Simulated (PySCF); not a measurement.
## Electronic structure of F2Ni (charge +1, quartet) in real space

Input

```
{"job": {"kind": "sp", "xc": "B3LYP", "basis": "ma-def2-SVP", "d3": "d3bj", "grid": 2}, "charge": 1, "multiplicity": 4}
Ni     0.015566    -0.003490    -0.016905
F      0.012139    -0.001562     1.657968
F      0.018451    -0.005139    -1.691780
```

Run with:

```sh
OMP_NUM_THREADS=1 python redox_run.py task.json out
```

Geometry: BP86-D3(BJ)/def2-SVP.

Method: DFT single point, gas phase, functional B3LYP (PySCF).

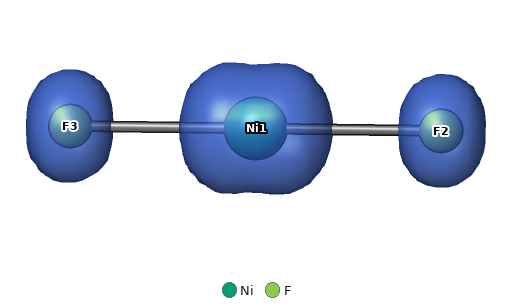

Figure 1. Isosurfaces of the spin density at +0.3 (blue) and −0.3 e/Å³ (red), seen from one side.

Which atoms carry the spin?

Answer. The unpaired spin (3 electrons) lies mostly on Ni1 (about 2.0), F2 (about 0.5) and F3 (about 0.5), in electrons by Hirshfeld's partition. Only one sign reaches the isovalue.

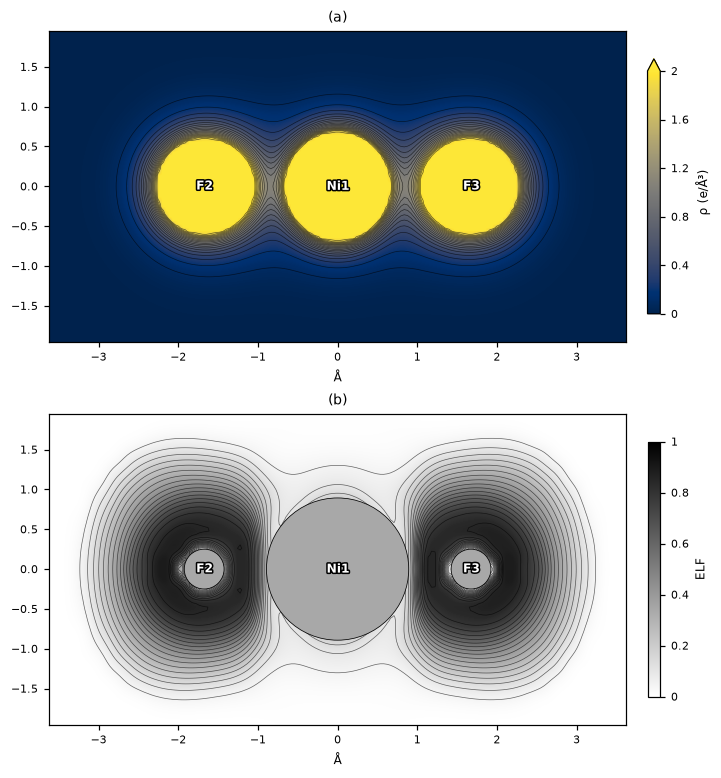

Figure 2. (a) total electron density; (b) ELF on a plane that holds the molecular axis. Grey discs cover the atomic cores in the ELF map.

Read the bonding off the picture.

Answer.
- Atoms in the plane: Ni and F.
- Ni–F (1.67 Å): ρ at the midpoint is about 1.1 e/Å³; the ELF peaks at about 0.85 in the valence shell of F, 0.5 Å from its nucleus, and is about 0.15 at the midpoint.

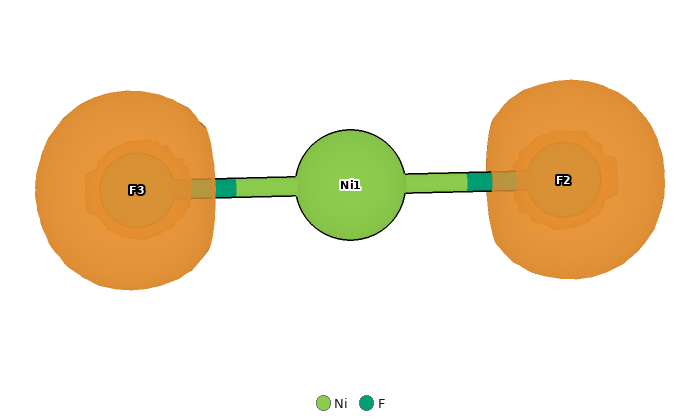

Figure 3. Isosurface of the ELF at 0.75 (orange), seen from one side. Only the valence region is drawn (cores and ρ < 0.01 e/Å³ removed).

What do the ELF domains correspond to?

Answer. The surface consists of two regions wrapped around F (the valence shell of each).

Time and hardware: the PySCF run behind this (3 atoms in its input) took 47 s of wall time on one thread of Arm Neoverse N1, with a peak memory of 0.33 GiB. The host was shared with other jobs, which can slow a run.
